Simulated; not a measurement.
## Single-point calculation, with input and output: CeGa$_{2}$Pd$_{2}$ (part 1 of 2)

CeGa$_{2}$Pd$_{2}$ (I4/mmm, 5 atoms in the cell), computed with DFT with LDA, PAW plane waves, U = 3.4 eV, J = 0.46 eV on Ce f, no spin polarisation.

The structure is a generated one, with these elements put on the sites of a known structure type; it need not be a known phase. Figures and captions count atoms from 1; the log counts them from 0 in places.

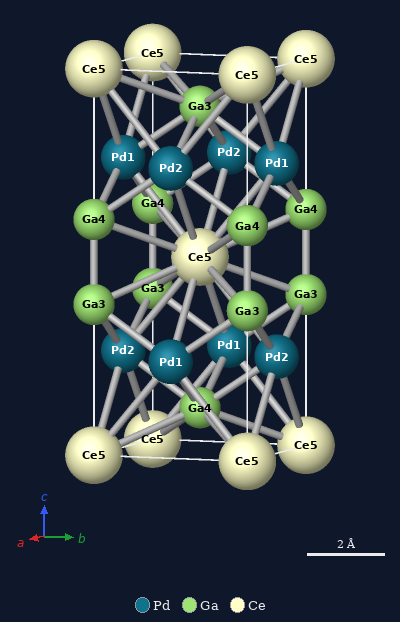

*The structure (ball-and-stick view of the cell 2 times as large as that of the calculation, set on its symmetry axes, seen slightly off an axis; atoms are numbered from 1 in the order of the input).*

Key numbers:

| quantity | value |
| --- | --- |
| outcome | converged |
| space group (tolerance 0.01 Å) | I4/mmm (139) |
| electrons treated | 74 |
| free energy | −27502.7218 eV |
| Fermi energy | 14.727 eV |
| pressure | −5.27 GPa |
| largest force (length of the vector) | 2.458 eV/Å |
| hardware | 1 thread of an x86-64 CPU, shared host |
| wall time | 76 s |
| peak memory | 0.66 GiB |

Notes:

Warnings of the run: the structure was made exactly symmetric. The f shell of Ce is treated without spin polarisation or localised f states, so volume, moduli and energies can differ much from those of the real material. DFT+U on an f shell has many self-consistent states, and spin–orbit coupling is left out here.

The input:
```yaml
crystal:
  lattice:
    - [0.0, 4.27429989, 0.0]
    - [4.27429989, 0.0, 0.0]
    - [2.13715044, 2.13715044, -5.05881103]
  atoms:
    - { symbol: Pd, position: [0.75, 0.25, 0.5] }
    - { symbol: Pd, position: [0.25, 0.75, 0.5] }
    - { symbol: Ga, position: [0.39, 0.39, 0.22] }
    - { symbol: Ga, position: [0.61, 0.61, 0.78] }
    - { symbol: Ce, position: [0.0, 0.0, 0.0] }
kpoints:
  mp_grid: { grid: [6, 6, 6], shift: [0, 0, 0] }
  band_path:
    path:
      - [0.0, 0.0, 0.0]
      - [0.5, 0.5, 0.5]
      - [0.5, 0.5, 0.25]
      - [0.0, 0.5, 0.0]
      - [0.0, 0.0, 0.0]
      - [0.0, 0.0, -0.5]
      - [0.0, 0.41076339, -0.29461831]
      - [0.0, 0.58923661, 0.29461831]
      - [0.0, 0.0, 0.0]
      - [0.5, 0.5, 0.5]
      - [0.41076339, 0.58923661, 0.5]
    npoints: 6
magnetization:
  spin_polarized: false
scf:
  occupations: { method: fermi_dirac }
  lower_state_search: "off"
  max_iter: 200
hamiltonian:
  pseudopotentials: { kind: paw }
  xc: lda
  hubbard:
    projectors: all-electron-ortho-atomic
    sites: [{ species: Ce, l: f, u: 3.4, j: 0.46 }]
basis:
  ecutwfc: 420
  fft_grid_basis: typed
output:
  forces: true
  stress: true
  eigenvalues: true
  bader: true
  populations: true
  elf: true
  write_potential: true
  volumetric_format: npy
  dos:
    e_range: [-12, 8]
    de: 0.05
    projected: { site_lists: { Ce: [Ce], Ga: [Ga], Pd: [Pd] } }
checkpoint:
  read: saved_state
```

Run as:
```bash
dft run input.yaml --threads 1 --pin off --max-ram 2560MiB --backend cpu --events-out ev --progress --plain --runs-dir out
```

Output:
```
Warning: crystal.lattice misses the space group found at crystal.symmetry.tolerance 1.0e-5 in a digit that the deck types, which is why this is a warning: making the lattice exact moves one of its numbers by a whole unit of that number's last typed decimal, or more. The operation that it misses by the most changes a squared length by the fraction 2.77e-7. The run uses the lattice that is a stretch of the typed one, with no rotation, onto the one that keeps every operation to a double's rounding (on a very oblique basis the stretch itself rounds by more); the deck's lattice vector that moved farthest moved by 4.08e-7 Å. To run the lattice as typed, set crystal.symmetry.tolerance under 1.95e-7, the least fraction by which an operation that the lattice misses changes a squared length (the same key also sets how far an atom may lie from its image, so lowering it can lose operations that the atoms keep only within it), or set crystal.symmetry.detect: false (a key that needs symmetry detection or time reversal refuses this as the deck is read). crystal.lattice made exact, in Å and degrees: [[-5.11550469064545e-15, 4.274299889999995, 2.0911815368687988e-7], [4.274299889999995, -5.115504704787922e-15, 2.0911815368687983e-7], [2.137150192499995, 2.137150192499995, -5.058810820881883]]. Pasted over the deck's crystal.lattice, beside positions in fractional coordinates, it runs the same cell (given as lengths and angles, that cell in the form's own orientation, a rigid turn of the misfit's size from the one run here, for which a checkpoint.post_process_only pass over this run's state can be refused: where this run relaxes nothing, give such a pass this deck's own crystal.lattice, as typed; behind a relaxation, as crystal.lattice, the state's own cell, identity.cell in its checkpoint.json), and a matrix so pasted ends this notice, except on a very skew basis of the lattice, where the rounding of the pasted numbers themselves can read as a misfit: the cell is then moved again, and that move is told again. The lattice as run is in this notice's lattice.as_run_ang field (Run.prep()["deck_notices"] in Python, the deck_notice line of an events file, deck_notices of dft run --dry-run=json, or deck_notices in record.json in the deck's checkpoint.write directory).
Pd: projections on atomic orbitals take those of the free atom [Ar 3d10] 4s2 4p6 4d10, of charge +0.00 (hamiltonian.pseudopotentials.projection_atoms); the dataset's partial waves leave at most 1.0e-5 of an orbital's norm unspanned inside its sphere
Ga: projections on atomic orbitals take those of the free atom [Ar] 3d10 4s2 4p1, of charge +0.00 (hamiltonian.pseudopotentials.projection_atoms); the dataset's partial waves leave at most 1.1e-6 of an orbital's norm unspanned inside its sphere
Ce: projections on atomic orbitals take those of the free atom [Kr 4d10] 4f1 5s2 5p6 5d1 6s2, of charge +0.00 (hamiltonian.pseudopotentials.projection_atoms); the dataset's partial waves leave at most 1.4e-5 of an orbital's norm unspanned inside its sphere
band count auto-derived: 47, from the close of a first SCF at 45 (N_el = 74.0; filled up to band 37; 45 by the electrons, moments and atoms)
Engine: dft, x86_64-unknown-linux-gnu
Pseudopotentials: kind: paw
Pseudopotential: Pd, paw, valence charge 18, recommended cutoff 420 eV (normal), Pd.paw
Pseudopotential: Ga, paw, valence charge 13, recommended cutoff 420 eV (normal), Ga.paw
Pseudopotential: Ce, paw, valence charge 12, recommended cutoff 420 eV (normal), Ce.paw
Functional definition: SPW92
  exchange = slater_x
  correlation = pw_c
Crystal: 5 atoms, lattice volume = 92.423 Å³
Basis set: ecut = 420 eV, 1793 PW (Γ)
Bands: 45, of which v1, the nominal top of the filled ones, is band 37 counted from 1 (36 counted from 0)
Symmetry: 16 space group operations
Space group: I4/mmm (ITA 139), of the structure as read, at distance tolerance 4.5e-5 Å
k-points: 30 of 216
Non-local potential: Pd, projectors of the file, l = 0: 2, l = 1: 2, l = 2: 2, l = 3: 1
Non-local potential: Ga, projectors of the file, l = 0: 2, l = 1: 2, l = 2: 3, l = 3: 1
Non-local potential: Ce, projectors of the file, l = 0: 3, l = 1: 2, l = 2: 2, l = 3: 3
PAW form: soft (Blöchl's): semilocal exchange-correlation on the pseudo side does not see the compensation charge
PAW frozen core: Pd, regenerated for the run's functional, and the local potential with it (the file was generated under x = pbe(κ = 0.804, μ = 0.2195149727645171), c = pbe(β = 0.06672455060314922))
PAW frozen core: Ga, regenerated for the run's functional, and the local potential with it (the file was generated under x = pbe(κ = 0.804, μ = 0.2195149727645171), c = pbe(β = 0.06672455060314922))
PAW frozen core: Ce, regenerated for the run's functional, and the local potential with it (the file was generated under x = pbe(κ = 0.804, μ = 0.2195149727645171), c = pbe(β = 0.06672455060314922))
PAW one-centre angular grid: Pd, 590 points (default); XC on 64 Gauss nodes
PAW one-centre angular grid: Ga, 590 points (default); XC on 64 Gauss nodes
PAW one-centre angular grid: Ce, 590 points (default); XC on 64 Gauss nodes
Initial density: read from a saved state, or passed on in memory by an earlier SCF of this step, an earlier step, the calling program or the single point that the run made first
Initial wavefunctions: pseudopotential atomic-orbital guess
Functional: x = slater, c = lda
iter 1 solved again at ethr=6.55e-5 eV; its pass at ethr=3.10e-3 eV (dr2=4.85e-2 eV) is discarded
SCF iter   1: F=—  HF=-27502.616645 eV  |F-HF|=—  |Δ(HF+E_count)|=         —  Δρ=2.97e-2  dr2=4.95e-2  ethr=6.55e-5  ⟨swp⟩=2.0  Hψ=6567  notcnv=0
preconditioner: auto → Kerker (q_TF=auto, 2.629 Å⁻¹)  [metal: Δε(μ)=0.030 eV  Ē_g=9.520 eV  σ=0.100 eV  W_gap=0.07  n_scr=32 (ndim 8)  ℏωp=28.9 eV  f_vac=0.002  D(μ)=7.12/eV (n_scr^D=78)]
SCF iter   2: F=—  HF=-27502.694967 eV  |F-HF|=—  |Δ(HF+E_count)|=   7.83e-2  Δρ=1.74e-2  dr2=8.77e-2  ethr=6.55e-5  ⟨swp⟩=1.6  Hψ=1384  notcnv=0
SCF iter   3: F=—  HF=-27502.757129 eV  |F-HF|=—  |Δ(HF+E_count)|=   6.22e-2  Δρ=2.94e-2  dr2=9.51e-1  ethr=6.55e-5  ⟨swp⟩=2.1  Hψ=2472  notcnv=0  recentre
SCF iter   4: F=—  HF=-27502.718682 eV  |F-HF|=—  |Δ(HF+E_count)|=   3.84e-2  Δρ=5.86e-3  dr2=1.10e-2  ethr=6.55e-5  ⟨swp⟩=2.0  Hψ=2488  notcnv=0
SCF iter   5: F=—  HF=-27502.721713 eV  |F-HF|=—  |Δ(HF+E_count)|=   3.03e-3  Δρ=1.59e-3  dr2=2.16e-3  ethr=1.49e-5  ⟨swp⟩=1.2  Hψ=1504  notcnv=0
SCF iter   6: F=—  HF=-27502.721774 eV  |F-HF|=—  |Δ(HF+E_count)|=   6.09e-5  Δρ=9.13e-4  dr2=7.67e-4  ethr=2.92e-6  ⟨swp⟩=1.8  Hψ=1458  notcnv=0
SCF iter   7: F=—  HF=-27502.721814 eV  |F-HF|=—  |Δ(HF+E_count)|=   3.95e-5  Δρ=1.17e-3  dr2=1.48e-3  ethr=1.04e-6  ⟨swp⟩=1.2  Hψ=1365  notcnv=0
SCF iter   8: F=—  HF=-27502.721809 eV  |F-HF|=—  |Δ(HF+E_count)|=   4.25e-6  Δρ=9.61e-4  dr2=1.03e-3  ethr=1.04e-6  ⟨swp⟩=1.0  Hψ=1351  notcnv=0
SCF iter   9: F=—  HF=-27502.721775 eV  |F-HF|=—  |Δ(HF+E_count)|=   3.48e-5  Δρ=3.33e-5  dr2=1.40e-6  ethr=1.04e-6  ⟨swp⟩=1.0  Hψ=1351  notcnv=0
SCF iter  10: F=—  HF=-27502.721784 eV  |F-HF|=—  |Δ(HF+E_count)|=   9.88e-6  Δρ=1.81e-5  dr2=4.33e-7  ethr=1.89e-9  ⟨swp⟩=2.1  Hψ=2656  notcnv=0
SCF iter  11: F=-27502.721784 eV  HF=-27502.721784 eV  |F-HF|=8.20e-8  |Δ(HF+E_count)|=   1.12e-8  Δρ=9.85e-6  dr2=9.35e-8  ethr=1.35e-10  ⟨swp⟩=3.6  Hψ=5325  notcnv=0
SCF 1, on 45 bands, converged in 11 iterations: F = -27502.721784 eV; the run's SCF on all bands comes behind
  greatest PAW one-centre occupation: 0.998 electrons in one spin orbital (limit 2), on the Pd atom at site 1 (counted from 0), in its partial waves of l = 0
The result of the SCF on 45 bands, without a stress, told ahead of the SCF on all bands, whose result is the run's:
SCF converged after 11 iterations
Free energy (F): -27502.721784 eV
Harris-Foulkes:  -27502.721784 eV  (|F-HF|=8.20e-8)
Internal energy: -27502.481062 eV  (E = F + TS)
E sigma→0 (E₀):  -27502.601423 eV
Entropy (-TS):   -0.240722 eV (-48.144 meV/atom)
Fermi energy:    14.726950 eV
--- Per-component energies (eV) ---
  E_band       = -418.190514
  E_kinetic    = 1639.092340
  E_local      = -8737.915027  (includes V_loc(G=0)·N_el)
  E_nonlocal   = 1244.805676
  E_hartree    = 3839.022913
  E_xc         = -700.716981
  E_vxc        = -794.821960  (∫ρ·V_xc dr)
  E_hubbard    = 1.144674  (on-site DFT+U / exact-exchange correction)
  E_vhub       = 0.939848  (the Hubbard potential's part of the band-sum identity)
  E_paw        = -16364.479166  (= ΣΔE_a)
  E_vpaw       = -1448.330759  (= ΣTr[D̂ρ^β])
  E_aug_tail   = 0.000109  (compensation charges beyond the density's cutoff)
  E_ewald      = -8428.689377
  E_core_change = 5.253778  (= ΣΔE_core)
  E_smearing   = -0.240722  (= −TS)
  E_closure    = -0.000000  (closes the sum)
  Σ components = -27502.721784   (vs F -27502.721784, Δ=0.00e0)
--- DFT+U+J on-site energies (Liechtenstein; fll double counting; per corrected site; eV) ---
  site 4 (l=f): U=3.4000  J=0.4600  Tr N=0.9180  E_int=1.130912  E_dc=-0.013762  E_U=1.144674
--- Forces (eV/Å), atoms counted from 1 ---
  atom   1  Pd     0.00000000    -0.00000000    -0.00000000
  atom   2  Pd     0.00000000     0.00000000     0.00000000
  atom   3  Ga     0.00000012     0.00000012    -2.45832080
  atom   4  Ga    -0.00000012    -0.00000012     2.45832080
  atom   5  Ce     0.00000000     0.00000000     0.00000000
  max |Σ_I F_I| component: 3.47e-18 eV/Å
--- Band table (eV; the first three rows and the last of 30) ---
  k-point 0: bands = ["-69.7531", "-69.7431", "-35.5630", "-35.5630", "-35.5556", "-35.5411", "-35.4913", "-35.4913", "-20.4641", "-3.1666", "-3.0707", "-3.0707", "-0.3204", "-0.0362", "-0.0362", "0.1550", "0.1609", "0.2153", "0.2483", "0.3335", "0.3335", "0.4767", "5.5345", "8.7440", "9.5887", "10.6154", "10.7982", "10.7982", "12.1605", "12.1605", "12.2036", "12.8442", "13.0236", "13.0832", "13.5853", "14.3368", "14.3477", "14.3477", "14.9532", "15.0077", "15.0077", "15.3556", "15.5187", "15.5539", "15.5539"]
```
